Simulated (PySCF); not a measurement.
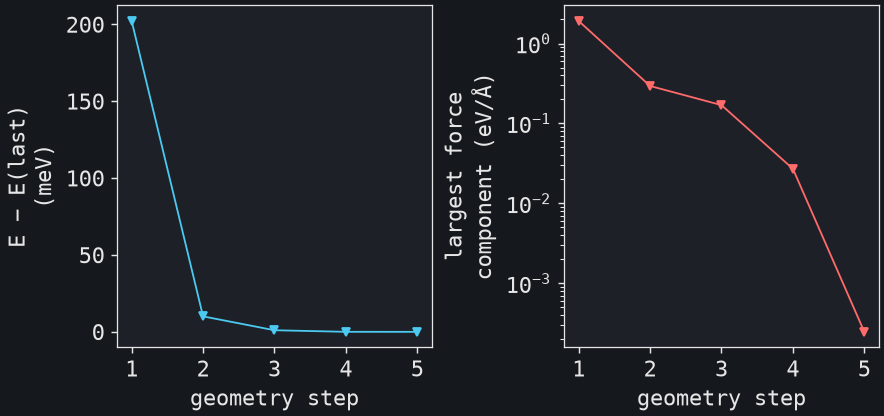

History of a geometry optimisation. The start has point group C2v, which is kept. A held symmetry can leave a saddle point.

System: BrH2 molecule (charge +1).
Method: RKS-based PBE0, Br def2-TZVP, H def2-TZVP; non-relativistic Hamiltonian; density fitting in PySCF.

Q: How did the optimisation end?

A: The optimisation met its thresholds at geometry 5, counting the start as the first. The energy fell by about 200 meV from the first step to the last. The largest force component goes from about 1.9 eV/Å at the start to 2.5 × 10⁻⁴ eV/Å at the end.

Cost: the PySCF run behind this (3 atoms in its input) needed 1.6 s (wall time) on 4 threads (processor not recorded).
